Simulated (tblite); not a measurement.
# Run report: C2Cl3F3, geometry relaxation

- system: C2Cl3F3 (1,1,1-trichlorotrifluoroethane)
- method: GFN2-xTB geometry optimisation, gas phase (tblite 0.8.0)

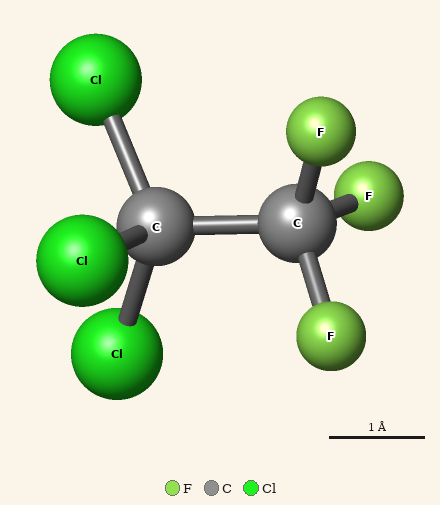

*The input geometry (ball-and-stick view, seen at a tilt).*

Results in brief

| quantity | value |
| --- | --- |
| outcome | converged |
| total energy | −873.9269 eV |
| hardware | 1 CPU thread, shared host |
| peak memory | 0.19 GiB |

Input file
```
{"job": {"kind": "relax", "xc": "GFN2-xTB", "basis": "xTB"}, "charge": 0, "multiplicity": 1}
F      1.573000    -0.338000    -1.032300
C      0.789600    -0.124200     0.080800
F      1.257600     1.008400     0.757000
F      0.889800    -1.136400     1.008900
C     -0.668600     0.101300    -0.173700
Cl    -0.961700     1.511800    -1.196300
Cl    -1.376300    -1.382100    -0.867700
Cl    -1.485400     0.378000     1.374200
```

The first line tells a small driver script what to run in tblite; the rest is the geometry in Å.

Run as:
```bash
OMP_NUM_THREADS=1 python <driver script> task.json out
```

What the program printed
```
step      E/eV     max force
  0    -873.60820    2.342
  1    -873.79363    1.309
  2    -873.86503    0.953
  3    -873.88850    0.549
  4    -873.90547    0.213
  5    -873.90852    0.209
  6    -873.91603    0.171
  7    -873.91836    0.152
  8    -873.92181    0.131
  9    -873.92332    0.092
 10    -873.92413    0.082
 11    -873.92465    0.094
 12    -873.92539    0.093
 13    -873.92610    0.074
 14    -873.92654    0.051
 15    -873.92671    0.033
 16    -873.92680    0.035
 17    -873.92688    0.030
 18    -873.92693    0.019
 19    -873.92694    0.007
```

Trajectory as extended XYZ (Å, eV, eV/Å), 20 frames, from step=0 to step=19
```
8
Properties=species:S:1:pos:R:3:forces:R:3 step=0 energy=-873.60820
F     1.5730   -0.3380   -1.0323   -1.1730   0.1710   2.0200
C     0.7896   -0.1242    0.0808    1.4390   0.5310   1.2720
F     1.2576    1.0084    0.7570   -0.0210  -1.4870  -1.1580
F     0.8898   -1.1364    1.0089    0.5570   0.8560  -1.4950
C    -0.6686    0.1013   -0.1737   -1.1640  -0.1160  -0.4760
Cl   -0.9617    1.5118   -1.1963    0.1720  -0.1040  -0.1840
Cl   -1.3763   -1.3821   -0.8677    0.1330   0.0820  -0.2260
Cl   -1.4854    0.3780    1.3742    0.0570   0.0680   0.2480
8
Properties=species:S:1:pos:R:3:forces:R:3 step=1 energy=-873.79363
F     1.5562   -0.3356   -1.0034   -0.5440   0.0390   1.1900
C     0.8102   -0.1166    0.0990   -0.2010   0.4290   0.5290
F     1.2573    0.9871    0.7404    0.3380  -0.5660  -0.5530
F     0.8978   -1.1242    0.9876    0.6150   0.1850  -0.7590
C    -0.6852    0.0997   -0.1805   -0.4320  -0.1200  -0.1720
Cl   -0.9593    1.5103   -1.1989    0.1260  -0.0630  -0.2100
Cl   -1.3744   -1.3810   -0.8709    0.0930   0.0330  -0.2390
Cl   -1.4846    0.3790    1.3777    0.0050   0.0630   0.2130
8
Properties=species:S:1:pos:R:3:forces:R:3 step=2 energy=-873.86503
F     1.5396   -0.3341   -0.9686   -0.0240  -0.0790   0.1840
C     0.8093   -0.1046    0.1155   -0.9490  -0.0060  -0.0860
F     1.2655    0.9691    0.7236    0.5500   0.4730   0.1330
F     0.9144   -1.1172    0.9648    0.4730  -0.3720  -0.0380
C    -0.6990    0.0964   -0.1861   -0.1280  -0.0100   0.0960
Cl   -0.9557    1.5084   -1.2046    0.0790  -0.0420  -0.2080
Cl   -1.3717   -1.3799   -0.8774    0.0530  -0.0160  -0.2350
Cl   -1.4843    0.3807    1.3836   -0.0550   0.0520   0.1530
8
Properties=species:S:1:pos:R:3:forces:R:3 step=3 energy=-873.88850
F     1.5348   -0.3348   -0.9574   -0.0190  -0.0700  -0.0380
C     0.7972   -0.1022    0.1187   -0.5490   0.0100  -0.0100
F     1.2751    0.9713    0.7213    0.3360   0.3500   0.1150
F     0.9250   -1.1205    0.9584    0.3160  -0.3080   0.0460
C    -0.7050    0.0956   -0.1862   -0.0960   0.0390   0.1660
Cl   -0.9537    1.5074   -1.2089    0.0620  -0.0450  -0.1850
Cl   -1.3703   -1.3799   -0.8823    0.0340  -0.0230  -0.2160
Cl   -1.4850    0.3819    1.3873   -0.0830   0.0460   0.1230
8
Properties=species:S:1:pos:R:3:forces:R:3 step=4 energy=-873.90547
F     1.5280   -0.3368   -0.9467   -0.1350  -0.0060  -0.1600
C     0.7793   -0.0984    0.1244    0.1750  -0.0240   0.0890
F     1.2897    0.9777    0.7197   -0.0070   0.0400   0.0240
F     0.9417   -1.1287    0.9519    0.0750  -0.0590   0.0530
C    -0.7144    0.0961   -0.1825   -0.0530   0.0660   0.1950
Cl   -0.9502    1.5051   -1.2174    0.0410  -0.0650  -0.1200
Cl   -1.3681   -1.3803   -0.8922    0.0240   0.0120  -0.1520
Cl   -1.4878    0.3841    1.3936   -0.1210   0.0370   0.0700
8
Properties=species:S:1:pos:R:3:forces:R:3 step=5 energy=-873.90852
F     1.5248   -0.3371   -0.9471   -0.1480   0.0090  -0.1470
C     0.7789   -0.0982    0.1266    0.1910  -0.0240   0.0760
F     1.2921    0.9793    0.7197   -0.0360  -0.0150   0.0120
F     0.9456   -1.1308    0.9515    0.0510  -0.0080   0.0460
C    -0.7167    0.0971   -0.1790   -0.0110   0.0430   0.1640
Cl   -0.9491    1.5037   -1.2205    0.0400  -0.0780  -0.0860
Cl   -1.3674   -1.3802   -0.8961    0.0320   0.0400  -0.1150
Cl   -1.4901    0.3850    1.3957   -0.1200   0.0330   0.0490
8
Properties=species:S:1:pos:R:3:forces:R:3 step=6 energy=-873.91603
F     1.5108   -0.3377   -0.9527   -0.1500   0.0460  -0.0670
C     0.7820   -0.0985    0.1345    0.0490  -0.0130  -0.0050
F     1.2979    0.9832    0.7205   -0.0450  -0.1310  -0.0050
F     0.9585   -1.1368    0.9520    0.0240   0.1080   0.0250
C    -0.7223    0.1007   -0.1644    0.1120  -0.0460   0.0200
Cl   -0.9443    1.4970   -1.2318    0.0460  -0.1100   0.0400
Cl   -1.3640   -1.3778   -0.9102    0.0620   0.1290   0.0210
Cl   -1.5005    0.3886    1.4030   -0.0970   0.0160  -0.0290
8
Properties=species:S:1:pos:R:3:forces:R:3 step=7 energy=-873.91836
F     1.5038   -0.3371   -0.9565   -0.1240   0.0460  -0.0430
C     0.7839   -0.0990    0.1368   -0.0370  -0.0080  -0.0300
F     1.2990    0.9827    0.7210   -0.0130  -0.1160   0.0010
F     0.9630   -1.1372    0.9531    0.0320   0.1030   0.0220
C    -0.7222    0.1013   -0.1588    0.1060  -0.0620  -0.0260
Cl   -0.9420    1.4929   -1.2350    0.0500  -0.0990   0.0720
Cl   -1.3618   -1.3749   -0.9147    0.0630   0.1260   0.0570
Cl   -1.5057    0.3901    1.4049   -0.0780   0.0090  -0.0530
8
Properties=species:S:1:pos:R:3:forces:R:3 step=8 energy=-873.92181
F     1.4901   -0.3353   -0.9638   -0.0640   0.0320  -0.0150
C     0.7858   -0.1000    0.1398   -0.1240  -0.0010  -0.0430
F     1.3009    0.9799    0.7221    0.0480  -0.0450   0.0140
F     0.9711   -1.1360    0.9555    0.0440   0.0520   0.0160
C    -0.7199    0.1010   -0.1506    0.0350  -0.0570  -0.0710
Cl   -0.9370    1.4842   -1.2383    0.0570  -0.0400   0.0920
Cl   -1.3570   -1.3676   -0.9205    0.0460   0.0610   0.0870
Cl   -1.5158    0.3927    1.4067   -0.0410  -0.0030  -0.0790
8
Properties=species:S:1:pos:R:3:forces:R:3 step=9 energy=-873.92332
F     1.4825   -0.3338   -0.9675   -0.0320   0.0180  -0.0150
C     0.7848   -0.1005    0.1404   -0.0890   0.0030  -0.0220
F     1.3023    0.9775    0.7227    0.0580   0.0010   0.0110
F     0.9755   -1.1342    0.9569    0.0380   0.0100   0.0090
C    -0.7182    0.0997   -0.1483   -0.0230  -0.0280  -0.0530
Cl   -0.9336    1.4795   -1.2380    0.0560   0.0150   0.0700
Cl   -1.3539   -1.3631   -0.9213    0.0210  -0.0130   0.0710
Cl   -1.5212    0.3937    1.4059   -0.0290  -0.0070  -0.0730
8
Properties=species:S:1:pos:R:3:forces:R:3 step=10 energy=-873.92413
F     1.4782   -0.3326   -0.9693   -0.0190   0.0080  -0.0210
C     0.7829   -0.1006    0.1403   -0.0140   0.0050   0.0050
F     1.3039    0.9759    0.7231    0.0390   0.0190   0.0000
F     0.9781   -1.1328    0.9576    0.0220  -0.0120   0.0010
C    -0.7177    0.0984   -0.1485   -0.0440   0.0000  -0.0130
Cl   -0.9309    1.4776   -1.2361    0.0490   0.0550   0.0370
Cl   -1.3521   -1.3612   -0.9200   -0.0020  -0.0700   0.0420
Cl   -1.5242    0.3941    1.4039   -0.0320  -0.0060  -0.0510
8
Properties=species:S:1:pos:R:3:forces:R:3 step=11 energy=-873.92465
F     1.4757   -0.3318   -0.9704   -0.0160   0.0040  -0.0210
C     0.7815   -0.1005    0.1403    0.0360   0.0050   0.0170
F     1.3055    0.9752    0.7231    0.0170   0.0170  -0.0100
F     0.9798   -1.1321    0.9578    0.0080  -0.0160  -0.0080
C    -0.7182    0.0977   -0.1491   -0.0330   0.0150   0.0160
Cl   -0.9286    1.4778   -1.2343    0.0410   0.0690   0.0130
Cl   -1.3512   -1.3615   -0.9183   -0.0130  -0.0910   0.0210
Cl   -1.5263    0.3941    1.4018   -0.0390  -0.0030  -0.0280
8
Properties=species:S:1:pos:R:3:forces:R:3 step=12 energy=-873.92539
F     1.4713   -0.3306   -0.9726   -0.0120  -0.0020  -0.0140
C     0.7802   -0.1002    0.1407    0.0770   0.0030   0.0210
F     1.3082    0.9746    0.7230   -0.0150   0.0090  -0.0240
F     0.9827   -1.1315    0.9580   -0.0090  -0.0140  -0.0200
C    -0.7196    0.0969   -0.1494   -0.0020   0.0240   0.0460
Cl   -0.9242    1.4794   -1.2315    0.0280   0.0700  -0.0120
Cl   -1.3500   -1.3639   -0.9156   -0.0190  -0.0910   0.0000
Cl   -1.5306    0.3941    1.3982   -0.0500   0.0010   0.0040
8
Properties=species:S:1:pos:R:3:forces:R:3 step=13 energy=-873.92610
F     1.4660   -0.3292   -0.9755   -0.0010  -0.0060  -0.0010
C     0.7800   -0.0999    0.1415    0.0730   0.0010   0.0110
F     1.3111    0.9743    0.7226   -0.0340   0.0020  -0.0320
F     0.9860   -1.1312    0.9580   -0.0170  -0.0100  -0.0300
C    -0.7209    0.0965   -0.1484    0.0290   0.0220   0.0520
Cl   -0.9187    1.4821   -1.2289    0.0150   0.0470  -0.0210
Cl   -1.3489   -1.3679   -0.9129   -0.0120  -0.0590  -0.0060
Cl   -1.5365    0.3943    1.3945   -0.0520   0.0030   0.0270
8
Properties=species:S:1:pos:R:3:forces:R:3 step=14 energy=-873.92654
F     1.4620   -0.3284   -0.9779    0.0120  -0.0090   0.0080
C     0.7807   -0.0998    0.1423    0.0300  -0.0010  -0.0040
F     1.3127    0.9743    0.7219   -0.0310   0.0020  -0.0280
F     0.9885   -1.1314    0.9575   -0.0130  -0.0080  -0.0300
C    -0.7215    0.0966   -0.1466    0.0330   0.0110   0.0340
Cl   -0.9143    1.4846   -1.2276    0.0080   0.0140  -0.0110
Cl   -1.3482   -1.3715   -0.9113    0.0030  -0.0110   0.0030
Cl   -1.5418    0.3945    1.3925   -0.0430   0.0020   0.0280
8
Properties=species:S:1:pos:R:3:forces:R:3 step=15 energy=-873.92671
F     1.4608   -0.3283   -0.9787    0.0190  -0.0090   0.0080
C     0.7815   -0.0998    0.1425   -0.0030  -0.0020  -0.0100
F     1.3128    0.9746    0.7212   -0.0170   0.0060  -0.0190
F     0.9891   -1.1318    0.9569   -0.0050  -0.0090  -0.0230
C    -0.7211    0.0969   -0.1452    0.0160   0.0030   0.0120
Cl   -0.9127    1.4856   -1.2274    0.0070  -0.0060   0.0030
Cl   -1.3478   -1.3729   -0.9108    0.0130   0.0160   0.0140
Cl   -1.5445    0.3947    1.3924   -0.0290   0.0010   0.0160
8
Properties=species:S:1:pos:R:3:forces:R:3 step=16 energy=-873.92680
F     1.4609   -0.3285   -0.9789    0.0190  -0.0070   0.0050
C     0.7819   -0.0999    0.1424   -0.0170  -0.0020  -0.0100
F     1.3124    0.9749    0.7205   -0.0060   0.0090  -0.0110
F     0.9892   -1.1322    0.9562    0.0010  -0.0090  -0.0150
C    -0.7206    0.0972   -0.1443   -0.0030   0.0000  -0.0010
Cl   -0.9120    1.4858   -1.2274    0.0070  -0.0140   0.0100
Cl   -1.3475   -1.3731   -0.9105    0.0160   0.0250   0.0180
Cl   -1.5461    0.3947    1.3928   -0.0170  -0.0010   0.0040
8
Properties=species:S:1:pos:R:3:forces:R:3 step=17 energy=-873.92688
F     1.4614   -0.3288   -0.9789    0.0140  -0.0040   0.0010
C     0.7820   -0.1000    0.1420   -0.0180  -0.0010  -0.0070
F     1.3118    0.9752    0.7196    0.0030   0.0080  -0.0040
F     0.9892   -1.1327    0.9553    0.0040  -0.0080  -0.0050
C    -0.7203    0.0974   -0.1435   -0.0170  -0.0010  -0.0080
Cl   -0.9113    1.4859   -1.2272    0.0060  -0.0140   0.0130
Cl   -1.3469   -1.3729   -0.9097    0.0130   0.0220   0.0160
Cl   -1.5478    0.3948    1.3932   -0.0050  -0.0020  -0.0050
8
Properties=species:S:1:pos:R:3:forces:R:3 step=18 energy=-873.92693
F     1.4618   -0.3291   -0.9789    0.0060  -0.0010  -0.0010
C     0.7818   -0.1000    0.1417   -0.0080  -0.0010  -0.0020
F     1.3115    0.9756    0.7189    0.0050   0.0040   0.0010
F     0.9893   -1.1331    0.9544    0.0040  -0.0040   0.0010
C    -0.7203    0.0975   -0.1432   -0.0180  -0.0010  -0.0070
Cl   -0.9105    1.4858   -1.2266    0.0030  -0.0080   0.0080
Cl   -1.3462   -1.3725   -0.9087    0.0060   0.0110   0.0080
Cl   -1.5494    0.3947    1.3933    0.0020  -0.0010  -0.0070
8
Properties=species:S:1:pos:R:3:forces:R:3 step=19 energy=-873.92694
F     1.4619   -0.3291   -0.9789    0.0010   0.0000  -0.0010
C     0.7816   -0.1000    0.1416    0.0000   0.0000   0.0010
F     1.3116    0.9757    0.7186    0.0020   0.0010   0.0010
F     0.9895   -1.1333    0.9541    0.0020  -0.0010   0.0010
C    -0.7206    0.0975   -0.1432   -0.0070   0.0000  -0.0020
Cl   -0.9100    1.4857   -1.2262    0.0000  -0.0020   0.0020
Cl   -1.3458   -1.3722   -0.9082    0.0010   0.0020   0.0010
Cl   -1.5499    0.3947    1.3931    0.0020   0.0000  -0.0040
```

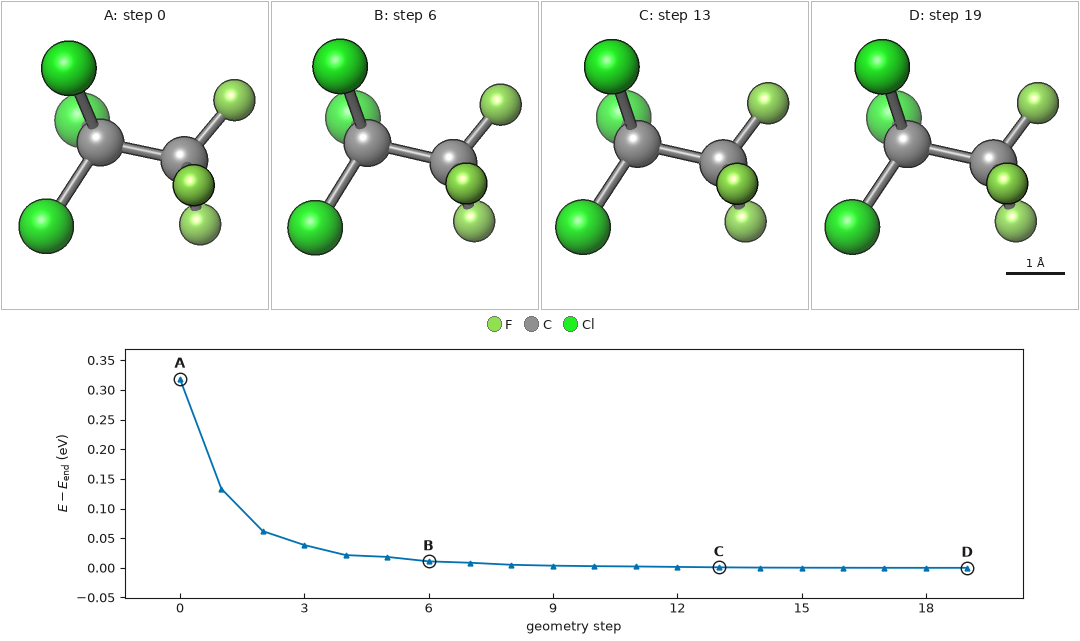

*Frames of the relaxation (ball-and-stick view, seen at a tilt) above the curves, on which the letters mark them (steps are counted from 0).*

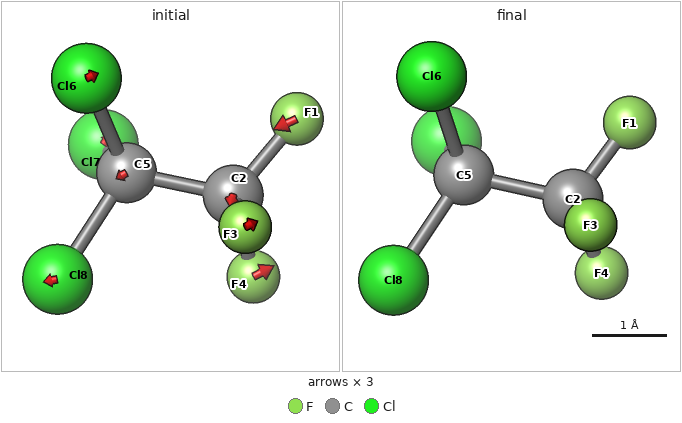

*Before (left) and after (right) the relaxation, at one scale (ball-and-stick view, seen at a tilt). The red arrows give the displacements, magnified 3 times.*

The largest move after the best rigid fit is that of F1, 0.12 Å. Largest moves by element: F 0.12 Å, Cl 0.07 Å, C 0.07 Å. Among the contacts that change: C2–F3 1.400 → 1.331 Å, C2–F4 1.377 → 1.331 Å, C2–C5 1.497 → 1.542 Å, C5–Cl7 1.784 → 1.771 Å. Among the angles that change: F1–C2–F4 112.9° → 107.5°, F3–C2–C5 106.6° → 111.4°, F1–C2–C5 116.1° → 111.4°. The energy falls by 0.319 eV in 19 geometry steps. The largest force component goes from 2 to 0.007 eV/Å. (Atoms are counted from 1 in the order of the input.)

Cost: the GFN2-xTB geometry optimisation behind this (8 atoms in its input) needed 0.14 s of wall time on one thread of Arm Neoverse V1. The machine was shared, so the time is rough.
